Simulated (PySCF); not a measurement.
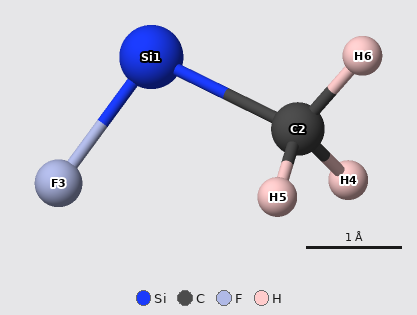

*The structure as given in the input (ball-and-stick view, seen at a tilt; atoms are numbered from 1 in the order of the input).*

# CH3FSi: geometry relaxation

System: CH3FSi.
Method: RKS PBE0-D4/def2-TZVP, density fitting (PySCF 2.14.0).

The program's output
```
relax step 1: E = -11675.494956 eV, largest force component 0.8109 eV/A
relax step 2: E = -11675.510946 eV, largest force component 0.1380 eV/A
relax step 3: E = -11675.511464 eV, largest force component 0.0494 eV/A
relax step 4: E = -11675.494210 eV, largest force component 0.7940 eV/A
relax step 5: E = -11675.512045 eV, largest force component 0.0942 eV/A
relax step 6: E = -11675.511839 eV, largest force component 0.0835 eV/A
relax step 7: E = -11675.512436 eV, largest force component 0.0073 eV/A
```

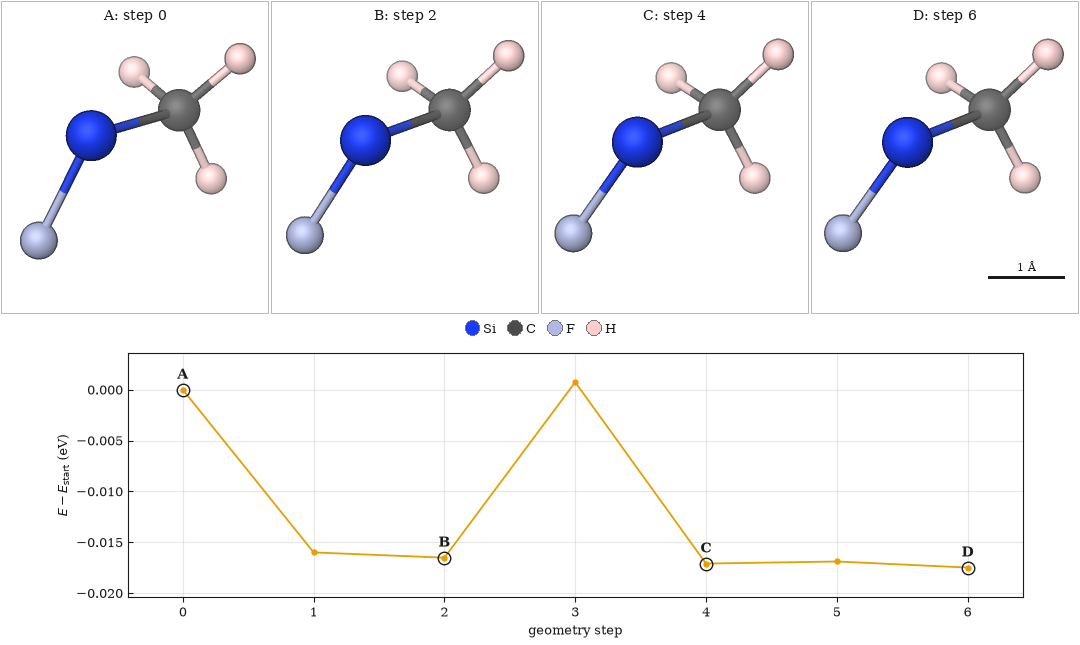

*Frames of the relaxation (ball-and-stick view, seen at a tilt) above the curves, on which the letters mark them (the first geometry is step 0 here and step 1 in the log).*

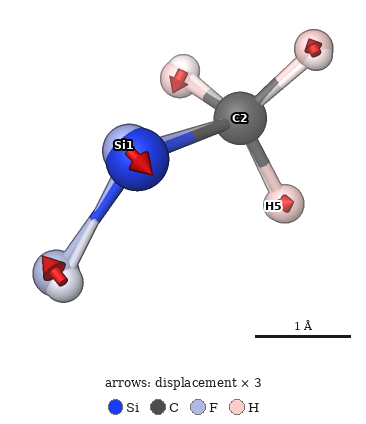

*Start (faint) and end (solid) with the displacements as red arrows, magnified 3 times (ball-and-stick view, seen at a tilt). The two geometries are laid on each other by the best rigid fit.*

F3 moves most after the best rigid fit: 0.14 Å. By element the largest moves are F 0.14 Å, Si 0.13 Å, H 0.09 Å, C 0.01 Å. Among the contacts that change: Si1–F3 1.651 → 1.620 Å. Among the angles that change: Si1–C2–H5 113.7° → 110.9°. Over 6 geometry steps the energy falls by 0.017 eV. Largest force component: 0.81 eV/Å at the start, 0.0073 eV/Å at the end. (Atoms are counted from 1 in the order of the input.)

```
Total energy -11675.512436 eV, <S^2> 0.0000
```

Trajectory as extended XYZ (Å, eV, eV/Å), 7 frames, from step=1 to step=7
```
6
Properties=species:S:1:pos:R:3:forces:R:3 step=1 energy=-11675.49496
Si   -1.2248    0.4185   -0.4796    0.1196  -0.8109  -0.2117
C     0.6224    0.7927   -0.3910   -0.0662   0.0828   0.0484
F    -1.1267   -1.1642   -0.9380   -0.0667   0.7744   0.2126
H     0.9532    1.0161   -1.4155    0.0244  -0.0220  -0.0111
H     1.2229   -0.0427   -0.0225   -0.0191  -0.0424  -0.0229
H     0.8220    1.6821    0.2127    0.0092   0.0198  -0.0147
6
Properties=species:S:1:pos:R:3:forces:R:3 step=2 energy=-11675.51095
Si   -1.2189    0.3791   -0.3965    0.0283  -0.0423  -0.0066
C     0.6215    0.7955   -0.3792    0.0069   0.1380  -0.0765
F    -1.1222   -1.1122   -1.0247   -0.0062   0.0298   0.0090
H     0.9386    0.9566   -1.4226   -0.0190  -0.0572   0.0921
H     1.2292   -0.0214    0.0229   -0.0055   0.0006  -0.0115
H     0.8303    1.7184    0.1714   -0.0064  -0.0698  -0.0070
6
Properties=species:S:1:pos:R:3:forces:R:3 step=3 energy=-11675.51146
Si   -1.2223    0.3796   -0.4078   -0.0164   0.0494   0.0350
C     0.6166    0.7965   -0.3789   -0.0092  -0.0292  -0.0043
F    -1.1257   -1.1081   -1.0364    0.0104  -0.0494  -0.0294
H     0.9435    0.9586   -1.4148    0.0107  -0.0033  -0.0241
H     1.2156   -0.0297    0.0182   -0.0066  -0.0006   0.0029
H     0.8271    1.7066    0.1856    0.0092   0.0322   0.0194
6
Properties=species:S:1:pos:R:3:forces:R:3 step=4 energy=-11675.49421
Si   -1.2298    0.3540   -0.3190    0.1694  -0.7940  -0.4840
C     0.6049    0.7991   -0.3695   -0.1183  -0.2022   0.0519
F    -1.1251   -1.0659   -1.1650   -0.0890   0.7861   0.4694
H     0.9201    0.9066   -1.4112    0.0204   0.0704  -0.1115
H     1.1982   -0.0266    0.0417   -0.0217  -0.0042   0.0345
H     0.8367    1.7102    0.1772    0.0419   0.1459   0.0416
6
Properties=species:S:1:pos:R:3:forces:R:3 step=5 energy=-11675.51204
Si   -1.2295    0.3797   -0.3958   -0.0132   0.0275   0.0221
C     0.6093    0.7962   -0.3812    0.0701  -0.0135  -0.0435
F    -1.1321   -1.0981   -1.0499    0.0008  -0.0283  -0.0188
H     0.9497    0.8975   -1.4239   -0.0221   0.0016   0.0942
H     1.1931   -0.0208    0.0624   -0.0334   0.0590  -0.0191
H     0.8266    1.7297    0.1461   -0.0040  -0.0472  -0.0354
6
Properties=species:S:1:pos:R:3:forces:R:3 step=6 energy=-11675.51184
Si   -1.2326    0.3753   -0.3943    0.0019   0.0072   0.0121
C     0.6073    0.7909   -0.3820   -0.0582   0.0211   0.0411
F    -1.1392   -1.1017   -1.0524   -0.0003  -0.0085  -0.0110
H     0.9362    0.9345   -1.4176    0.0248  -0.0017  -0.0835
H     1.1990   -0.0319    0.0285    0.0285  -0.0483   0.0214
H     0.8249    1.7065    0.1709    0.0014   0.0295   0.0195
6
Properties=species:S:1:pos:R:3:forces:R:3 step=7 energy=-11675.51244
Si   -1.2359    0.3760   -0.3873    0.0001  -0.0014   0.0064
C     0.6040    0.7912   -0.3836    0.0015   0.0029  -0.0033
F    -1.1450   -1.0964   -1.0570   -0.0005   0.0031  -0.0046
H     0.9407    0.8981   -1.4238    0.0003  -0.0032   0.0059
H     1.1884   -0.0253    0.0555   -0.0011   0.0051   0.0014
H     0.8241    1.7213    0.1457   -0.0022  -0.0073  -0.0061
```

This output came from the following input.

Input file
```python
import json, numpy as np
from pyscf import gto, scf, dft, mp, cc
EV, BOHR = 27.211386245988, 0.529177210903
mol = gto.M(atom="""
Si -1.224779 0.418461 -0.479561
C 0.622410 0.792671 -0.391048
F -1.126746 -1.164213 -0.937991
H 0.953167 1.016121 -1.415518
H 1.222866 -0.042687 -0.022538
H 0.821991 1.682141 0.212741
""", basis="def2-tzvp", charge=0, spin=0, max_memory=7225, verbose=0)
def mean_field(mol, dm=None):
    mf = dft.RKS(mol, xc="pbe0").density_fit()
    mf.conv_tol = 1e-9; mf.grids.level = 4
    mf.kernel(dm0=dm)
    if not mf.converged: mf = mf.newton().run(mf.mo_coeff, mf.mo_occ)
    assert mf.converged
    return mf
def d4(mol):
    from pyscf.dispersion.dftd4 import DFTD4Dispersion
    real = gto.M(atom=[(mol.atom_pure_symbol(i), mol.atom_coord(i)) for i in range(6)], unit='B', charge=mol.charge, spin=None, basis='def2-svp', verbose=0)
    r = DFTD4Dispersion(real, xc="pbe0", atm=True).get_dispersion(grad=True); return r["energy"], r["gradient"]
def energy_and_gradient(mol, dm=None):
    mf = mean_field(mol, dm); e, g = d4(mol)
    return mf, (mf.e_tot + e) * EV, (mf.nuc_grad_method().kernel()[:6] + g) * EV / BOHR
out = {}
# rational-function steps on a BFGS-updated Hessian; the first Hessian (eV/A^2) comes from GFN2-xTB
H = np.load("h0.npy"); x = mol.atom_coords(unit="A").ravel(); dm = old = None; trust = 0.2; steps = []
for it in range(90):
    mol.set_geom_(x.reshape(-1, 3), unit="A"); mf, e, g = energy_and_gradient(mol, dm); g = g.ravel(); dm = mf.make_rdm1()
    print(f"relax step {it + 1}: E = {e:.6f} eV, largest force component {abs(g).max():.4f} eV/A", flush=True); steps.append([e, x.reshape(-1, 3).tolist(), (-g).reshape(-1, 3).tolist()])
    if abs(g).max() < 0.008: out['converged'] = True; break
    if old is not None:
        s, z = x - old[0], g - old[1]
        if s @ z > 1e-8: H = H + np.outer(z, z) / (s @ z) - np.outer(H @ s, H @ s) / (s @ H @ s)
        trust = max(0.03, trust / 2) if e > old[2] + 1e-4 else min(0.35, trust * 1.3)
    w, V = np.linalg.eigh(H); w = np.maximum(abs(w), 0.08); f = V.T @ g; M = np.diag(np.append(w, 0.0)); M[-1, :-1] = M[:-1, -1] = f
    dx = V @ (-f / (w - np.linalg.eigvalsh(M)[0])); big = np.linalg.norm(dx.reshape(-1, 3), axis=1).max(); dx *= min(1, trust / big)
    old = (x, g, e); x = x + dx
out.update(energy=e, forces=steps[-1][2], positions=steps[-1][1], steps=steps)
out['s2'] = mf.spin_square()[0]; out['nelec'] = mol.nelec
print(f"Total energy {out['energy']:.6f} eV, <S^2> {out['s2']:.4f}")
json.dump(out, open("out.json", "w"), default=float)
```

Launched with:
```bash
OMP_NUM_THREADS=4 python run.py
```

Summary

- outcome: converged
- total energy: −11675.5124 eV
- largest force (length of the vector) at the end: 0.010 eV/Å
- hardware: 4 threads of Intel Xeon @ 2.90GHz, 163 GiB of memory available, shared host
- wall time: 47 s (CPU time 2.5 min)
- peak memory: 1.1 GiB
